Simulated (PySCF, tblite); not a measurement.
# C₃H₅F₃SeSi: geometry, infrared bands and NMR shifts

Aim: predict the infrared bands and NMR shifts of C₃H₅F₃SeSi (`FC(F)=C(F)C[Se][SiH3]`).

The runs use tblite 0.8.0 and PySCF 2.14.0, with density-fitted response routines of our own; the level of theory stands in each step. All values are computed, except where a source is named. Atoms count from 0, in the outputs and in this text.

### Step 1. The starting structure

13 atoms, charge 0, multiplicity 1; geometry from: force field or distance geometry start.

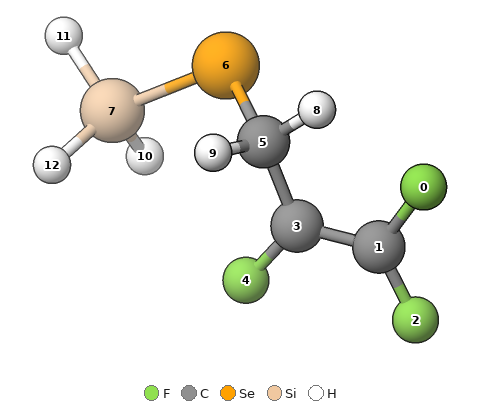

The starting geometry (fluorine green, carbon grey, selenium orange, silicon light orange, hydrogen white), atoms numbered.

### Step 2. Geometry optimisation with GFN2-xTB

What the job is given:

```
{"job": {"kind": "relax", "xc": "GFN2-xTB", "basis": "xTB"}, "charge": 0, "multiplicity": 1}
F     -2.822900    -1.548100    -0.367300
C     -2.471800    -0.258900    -0.701300
F     -3.240200     0.471700    -1.493300
C     -1.316200     0.186200    -0.173900
F     -0.864100     1.449200    -0.424200
C     -0.546500    -0.737600     0.708100
Se     1.230500    -1.126400     0.083300
Si     2.648900     0.617900     0.009600
H     -1.105800    -1.694100     0.739500
H     -0.559400    -0.360600     1.755000
H      2.599600     1.203100    -1.348800
H      4.043900     0.150600     0.184800
H      2.399600     1.647600     1.010800
```

On the command line:

```console
> OMP_NUM_THREADS=1 python probes_run.py task.json out
```

One launch serves the whole session: the jobs run in the order shown.

Log:

```text
step      E/eV     max force
  0    -763.15312    1.997
  1    -763.30515    1.458
  2    -763.41593    1.050
  3    -763.45671    0.659
  4    -763.49437    0.711
  5    -763.52719    0.446
  6    -763.53696    0.335
  7    -763.55367    0.383
  8    -763.56952    0.516
  9    -763.58522    0.481
 10    -763.59548    0.250
 11    -763.60343    0.252
 12    -763.61248    0.373
 13    -763.62322    0.385
 14    -763.63198    0.264
 15    -763.63842    0.252
 16    -763.64428    0.245
 17    -763.65138    0.311
 18    -763.65914    0.312
 19    -763.66551    0.214
 20    -763.66999    0.158
 21    -763.67401    0.242
 22    -763.67953    0.275
 23    -763.68664    0.230
 24    -763.69318    0.264
 25    -763.69739    0.205
 26    -763.70045    0.134
 27    -763.70324    0.158
 28    -763.70622    0.206
 29    -763.70970    0.227
 30    -763.71335    0.183
 31    -763.71646    0.158
 32    -763.71851    0.152
 33    -763.71973    0.097
 34    -763.72047    0.071
 35    -763.72093    0.056
 36    -763.72128    0.053
 37    -763.72158    0.046
 38    -763.72182    0.041
 39    -763.72200    0.034
 40    -763.72218    0.034
 41    -763.72239    0.038
 42    -763.72261    0.041
 43    -763.72283    0.038
 44    -763.72307    0.041
 45    -763.72336    0.049
 46    -763.72366    0.053
 47    -763.72389    0.036
 48    -763.72411    0.038
 49    -763.72440    0.064
 50    -763.72484    0.084
 51    -763.72538    0.090
 52    -763.72586    0.064
 53    -763.72627    0.053
 54    -763.72675    0.071
 55    -763.72747    0.114
 56    -763.72842    0.127
 57    -763.72927    0.086
 58    -763.72983    0.057
 59    -763.73030    0.072
 60    -763.73093    0.103
 61    -763.73163    0.100
 62    -763.73218    0.074
 63    -763.73249    0.058
 64    -763.73271    0.059
 65    -763.73293    0.063
 66    -763.73312    0.040
 67    -763.73323    0.019
 68    -763.73328    0.021
 69    -763.73338    0.037
 70    -763.73352    0.047
 71    -763.73371    0.048
 72    -763.73387    0.048
 73    -763.73402    0.053
 74    -763.73420    0.057
 75    -763.73442    0.050
 76    -763.73462    0.034
 77    -763.73472    0.022
 78    -763.73476    0.024
 79    -763.73480    0.024
 80    -763.73489    0.028
 81    -763.73505    0.040
 82    -763.73525    0.040
 83    -763.73540    0.025
 84    -763.73549    0.027
 85    -763.73557    0.027
 86    -763.73570    0.033
 87    -763.73588    0.047
 88    -763.73608    0.050
 89    -763.73623    0.037
 90    -763.73637    0.032
 91    -763.73655    0.039
 92    -763.73677    0.038
 93    -763.73696    0.035
 94    -763.73704    0.024
 95    -763.73710    0.021
 96    -763.73716    0.020
 97    -763.73730    0.032
 98    -763.73743    0.034
 99    -763.73754    0.027
100    -763.73757    0.010
101    -763.73759    0.006
```

The steps of the relaxation: (not every step is listed)

| step | energy from step 0 (eV) | largest force (eV/Å) |
| --- | --- | --- |
| 0 | 0.0000 | 1.9974 |
| 1 | -0.1520 | 1.4582 |
| 2 | -0.2628 | 1.0502 |
| 3 | -0.3036 | 0.6590 |
| 4 | -0.3413 | 0.7111 |
| 5 | -0.3741 | 0.4461 |
| 6 | -0.3838 | 0.3345 |
| 7 | -0.4006 | 0.3825 |
| 8 | -0.4164 | 0.5162 |
| 16 | -0.4912 | 0.2453 |
| 24 | -0.5401 | 0.2638 |
| 32 | -0.5654 | 0.1522 |
| 40 | -0.5691 | 0.0343 |
| 48 | -0.5710 | 0.0377 |
| 56 | -0.5753 | 0.1267 |
| 64 | -0.5796 | 0.0590 |
| 72 | -0.5808 | 0.0477 |
| 80 | -0.5818 | 0.0285 |
| 88 | -0.5830 | 0.0495 |
| 96 | -0.5840 | 0.0204 |
| 97 | -0.5842 | 0.0323 |
| 98 | -0.5843 | 0.0339 |
| 99 | -0.5844 | 0.0271 |
| 100 | -0.5845 | 0.0098 |
| 101 | -0.5845 | 0.0065 |

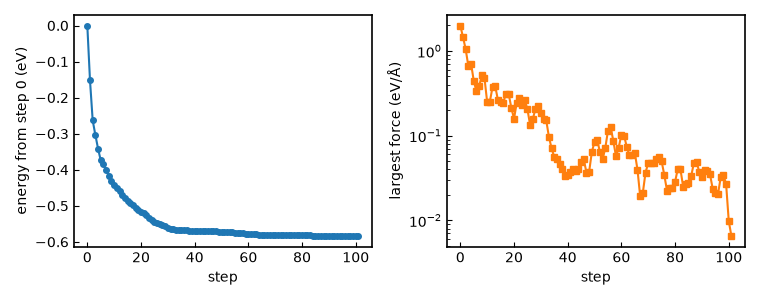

Energy and force, step by step.

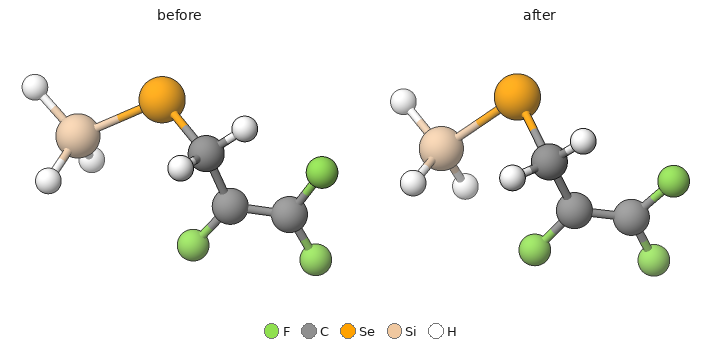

The geometry before (left) and after (right).

Close pairs (by a distance rule), those that changed most:

| bond | before (Å) | after (Å) | change (Å) |
| --- | --- | --- | --- |
| C5–Se6 | 1.923 | 2.001 | +0.078 |
| F0–C1 | 1.377 | 1.326 | -0.051 |
| Se6–Si7 | 2.249 | 2.297 | +0.047 |
| Si7–H11 | 1.482 | 1.456 | -0.026 |
| C5–H9 | 1.113 | 1.090 | -0.023 |
| Si7–H10 | 1.480 | 1.458 | -0.022 |
| C5–H8 | 1.108 | 1.088 | -0.020 |
| C3–C5 | 1.491 | 1.475 | -0.017 |

The final coordinates are the input of the step that follows.

### Step 3. Infrared spectrum with GFN2-xTB

What the job is given:

```
{"job": {"kind": "ir", "xc": "GFN2-xTB", "basis": "xTB"}, "charge": 0, "multiplicity": 1}
F     -2.682376    -1.451368    -0.821731
C     -2.173784    -0.227047    -0.850551
F     -2.798087     0.526975    -1.741262
C     -1.186189     0.162826    -0.049969
F     -0.742922     1.434109    -0.148651
C     -0.473123    -0.687809     0.920877
Se     1.225194    -1.409193     0.147063
Si     2.361076     0.572715    -0.092919
H     -1.067895    -1.558009     1.192013
H     -0.199280    -0.112690     1.805144
H      1.870689     1.269780    -1.275474
H      3.745689     0.145470    -0.230147
H      2.116622     1.334726     1.127879
```

Log:

```text
mode    cm-1     km/mol
  1      24.2      0.92
  2      48.5      2.13
  3      87.9      1.44
  4     118.2      0.92
  5     140.5      0.67
  6     180.6      3.80
  7     195.0      3.66
  8     328.5      5.34
  9     355.3     32.81
 10     389.3      7.31
 11     452.3      5.83
 12     458.7     12.25
 13     512.2     35.72
 14     526.6     19.86
 15     532.4     16.81
 16     581.6      9.70
 17     738.6    238.35
 18     751.3    332.25
 19     755.1    240.46
 20     769.9    144.10
 21     818.6      5.06
 22    1028.0    147.22
 23    1142.4    144.52
 24    1163.1     13.87
 25    1211.8    211.37
 26    1226.3     63.92
 27    1393.3      7.79
 28    1764.4    107.45
 29    2291.8    193.76
 30    2312.6    198.57
 31    2333.2    218.53
 32    2978.9      1.82
 33    3009.0      0.66
```

The strongest bands and the atoms that carry them (share of the mass-weighted mode):

| cm⁻¹ | km/mol | atoms |
| --- | --- | --- |
| 739 | 238.3 | H11 48 %, H12 48 % |
| 751 | 332.2 | H12 25 %, H10 24 %, H11 15 % |
| 755 | 240.5 | C5 19 %, F2 15 %, H10 13 %, F0 12 % |
| 1028 | 147.2 | H8 27 %, H9 21 %, C3 17 %, F4 12 % |
| 1212 | 211.4 | C1 72 %, F0 14 %, F2 13 % |
| 2292 | 193.8 | H12 96 % |
| 2313 | 198.6 | H10 96 % |
| 2333 | 218.5 | H11 95 % |

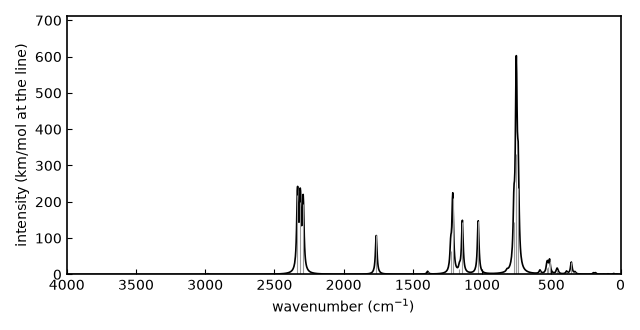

The infrared spectrum from these modes, unscaled. Lines are broadened to a width of 14 cm⁻¹ (Lorentzian).

### Step 4. Shielding tensors: PBE0/pcSseg-1

Same as in step 3 but for these lines:

```diff
@@ -1,2 +1,2 @@
-{"job": {"kind": "ir", "xc": "GFN2-xTB", "basis": "xTB"}, "charge": 0, "multiplicity": 1}
+{"job": {"kind": "nmr", "xc": "PBE0", "basis": "pcSseg-1"}, "charge": 0, "multiplicity": 1}
 F     -2.682376    -1.451368    -0.821731
```

Method: GIAO PBE0/pcSseg-1 NMR shielding, non-relativistic, gas phase.

Log:

```text
coarse grid: 57544 points
cycle   1  E = -3106.6430283278  dE =  2.464e-02  |g| = 9.580e-01  |ddm| = 3.498e+00
cycle   2  E = -3106.5407599879  dE =  1.023e-01  |g| = 1.142e+00  |ddm| = 1.210e+00
cycle   3  E = -3106.7344126224  dE = -1.937e-01  |g| = 2.271e-01  |ddm| = 8.530e-01
cycle   4  E = -3106.7417766313  dE = -7.364e-03  |g| = 4.890e-02  |ddm| = 1.611e-01
cycle   5  E = -3106.7420277409  dE = -2.511e-04  |g| = 1.901e-02  |ddm| = 4.946e-02
cycle   6  E = -3106.7420897933  dE = -6.205e-05  |g| = 3.496e-03  |ddm| = 1.673e-02
cycle   7  E = -3106.7420915275  dE = -1.734e-06  |g| = 1.346e-03  |ddm| = 3.822e-03
final grid: 120296 points
cycle   8  E = -3106.7420026773  dE =  6.644e-07  |g| = 2.261e-03  |ddm| = 4.432e-03
cycle   9  E = -3106.7420001955  dE =  2.482e-06  |g| = 3.904e-03  |ddm| = 4.977e-03
cycle  10  E = -3106.7420039276  dE = -3.732e-06  |g| = 1.898e-04  |ddm| = 3.157e-03
cycle  11  E = -3106.7420039353  dE = -7.728e-09  |g| = 2.793e-05  |ddm| = 1.916e-04
cycle  12  E = -3106.7420039354  dE = -1.328e-10  |g| = 6.877e-06  |ddm| = 3.066e-05
converged SCF energy = -3106.7420039354

GIAO shielding tensors (ppm)
atom      isotropic    diamagn.    paramagn.     s11        s22        s33       span
  0 F      289.731     473.673    -183.942    257.079    296.168    315.947     58.868
  1 C       21.335     250.551    -229.216    -34.250     40.738     57.515     91.765
  2 F      274.710     470.228    -195.518    250.607    285.364    288.158     37.551
  3 C       46.111     251.139    -205.027      8.246     45.956     84.132     75.886
  4 F      356.228     474.461    -118.232    297.903    373.324    397.459     99.556
  5 C      157.111     248.369     -91.257    141.993    161.668    167.673     25.680
  6 Se    1859.426    3000.757   -1141.330   1209.740   1764.902   2603.637   1393.898
  7 Si     403.627     878.952    -475.325    365.764    395.711    449.404     83.640
  8 H       28.292      29.802      -1.510     22.494     26.558     35.825     13.332
  9 H       28.273      29.643      -1.370     22.172     26.855     35.793     13.620
 10 H       26.828      28.948      -2.121     22.517     25.432     32.534     10.018
 11 H       26.994      28.188      -1.194     22.731     24.591     33.659     10.928
 12 H       26.931      28.908      -1.976     23.662     24.550     32.582      8.920
```

Wall time 57 s (1 thread of Arm Neoverse N1, shared host); peak memory 0.8 GiB.

Shifts follow as δ = σ(reference) − σ, with reference shieldings (ppm) from runs at the same level and on the same kind of geometry: 1H TMS 31.72, 13C TMS 186.9, 29Si TMS 349.2, 19F CFCl3 170.9, 77Se Me2Se 1758. The references are single molecules in the gas phase, so shifts against H2O, NH3, PH3, H3PO4 or CFCl3 are not on the usual liquid scales and can be off by tens of ppm. Atoms listed in one row are averaged.

| atoms | environment | σ (ppm) | δ (ppm) |
| --- | --- | --- | --- |
| C1 | fully substituted alkene carbon | 21.3 | 165.6 |
| C3 | fully substituted alkene carbon | 46.1 | 140.8 |
| C5 | allylic sp3 CH2 bonded to Se | 157.1 | 29.8 |
| H10, H11, H12 | hydrogen on a silicon bonded to Se | 26.92 | 4.80 |
| H8, H9 | hydrogen on an allylic sp3 CH2 bonded to Se | 28.28 | 3.43 |
| F2 | vinylic fluorine | 274.7 | -103.8 |
| F0 | vinylic fluorine | 289.7 | -118.8 |
| F4 | vinylic fluorine | 356.2 | -185.3 |
| Se6 | selenium bonded to C, Si | 1859 | -101 |
| Si7 | silicon bonded to Se, 3 H | 403.6 | -54.5 |

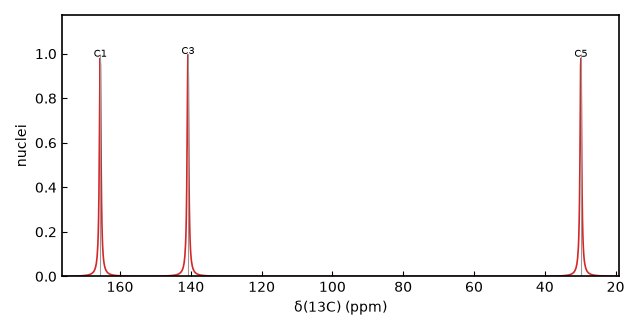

13C lines at the computed shifts, without couplings. Lines are broadened to a width of 0.54 ppm (Lorentzian).

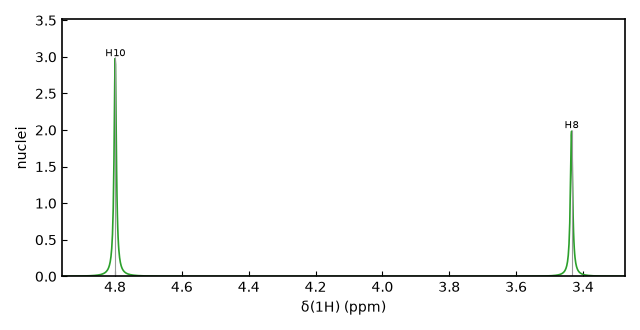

1H lines at the computed shifts, without couplings. Lines are broadened to a width of 0.01 ppm (Lorentzian).

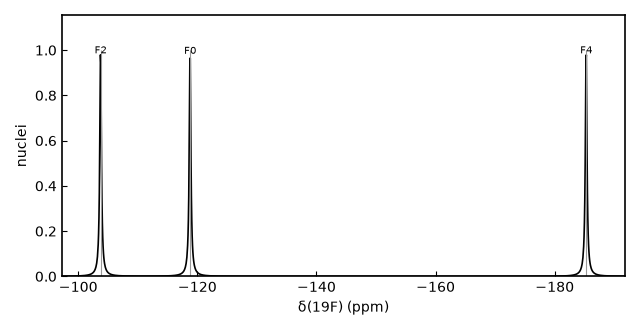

19F lines at the computed shifts, without couplings. Lines are broadened to a width of 0.33 ppm (Lorentzian).

The run also stored atomic charges by several schemes (e):

| atoms | Mulliken | IAO | Hirshfeld | ESP fit |
| --- | --- | --- | --- | --- |
| F0 | -0.24 | -0.24 | -0.06 | -0.10 |
| C1 | 0.57 | 0.51 | 0.15 | 0.25 |
| F2 | -0.23 | -0.23 | -0.06 | -0.12 |
| C3 | 0.12 | 0.18 | 0.03 | 0.16 |
| F4 | -0.27 | -0.26 | -0.07 | -0.13 |
| C5 | -0.27 | -0.38 | -0.09 | -0.61 |
| Se6 | -0.35 | -0.12 | -0.06 | -0.15 |
| Si7 | 0.51 | 0.49 | 0.27 | 0.19 |

ESP fit charges:

F0 -0.10; C1 0.25; F2 -0.12; C3 0.16; F4 -0.13; C5 -0.61; Se6 -0.15; Si7 0.19; H8 0.29; H9 0.25; H10 -0.01; H11 -0.01; H12 -0.02

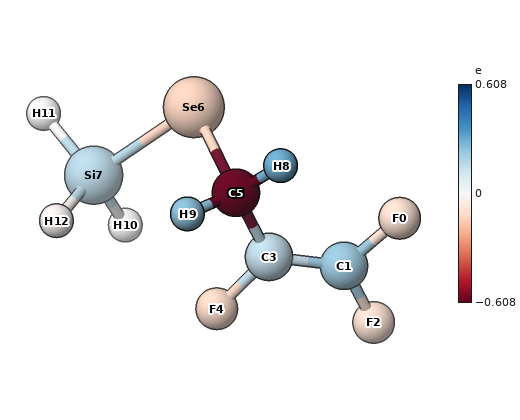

ESP fit charges, as colours on the atoms.

Mayer bond orders: F0–C1 1.01, C1–F2 1.02, C1–C3 1.71, C3–F4 0.94, C3–C5 1.01, C5–Se6 1.00, Se6–Si7 0.93.

### Step 5. What came out

| quantity | value |
| --- | --- |
| strongest single infrared mode (GFN2-xTB) | 751 cm⁻¹, 332 km/mol |
| zero-point energy (GFN2-xTB) | 43.8 kcal/mol |
| 13C shifts against TMS (PBE0/pcSseg-1) | 165.6, 140.8, 29.8 ppm |
| 1H shifts against TMS (PBE0/pcSseg-1, means over atoms taken as alike) | 4.80, 3.43 ppm |
| 19F shifts against CFCl3 (PBE0/pcSseg-1) | -103.8, -118.8, -185.3 ppm |
| 77Se shifts against Me2Se (PBE0/pcSseg-1) | -101 ppm |
| 29Si shifts against TMS (PBE0/pcSseg-1) | -54.5 ppm |

What this shows: Over 101 steps the energy fell by 0.584 eV; of the close pairs, C5–Se6 changed most, 1.923 to 2.001 Å. All 33 modes are real, so the xTB geometry is a minimum. Unscaled tight-binding wavenumbers are off by several per cent, some by more. Its intensities can rank the bands wrongly. At PBE0/pcSseg-1: Shielding is most anisotropic at Se6 (span 1394 ppm, paramagnetic term -1141 ppm). Spin-orbit coupling is left out, which matters for shieldings and couplings at and beside the heavy atoms.
